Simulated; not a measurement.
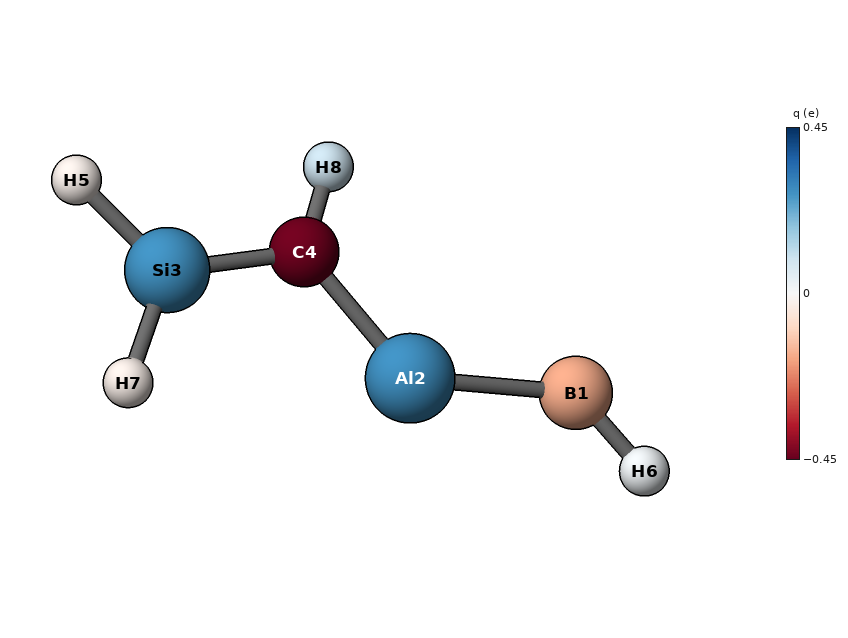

Atoms are coloured by their Mulliken charges. The computed structure is the end point of a PBE-D4/def2-SVP optimisation. No frequency run is at hand to confirm it as a minimum. Method: RKS PBE-D4/def2-SVP.

Question: Which atom carries the highest charge (most positive or least negative)?

Answer: Al2, Si3 (0.27 e).

Question: And the lowest?

Answer: C4 (−0.43 e).

Give the Mulliken charges atom by atom.

```
atom  value (e)
  B1      −0.17
 Al2       0.27
 Si3       0.27
  C4      −0.43
  H5      −0.02
  H6       0.02
  H7      −0.03
  H8       0.09
```

Mulliken values depend strongly on the basis set and can even reverse the polarity of a bond.

Time and hardware: the run behind this (8 atoms in its input) needed 29 s of wall time on 2 threads of Arm Neoverse V1. The host was shared, so the time is rough. The program was a development build.
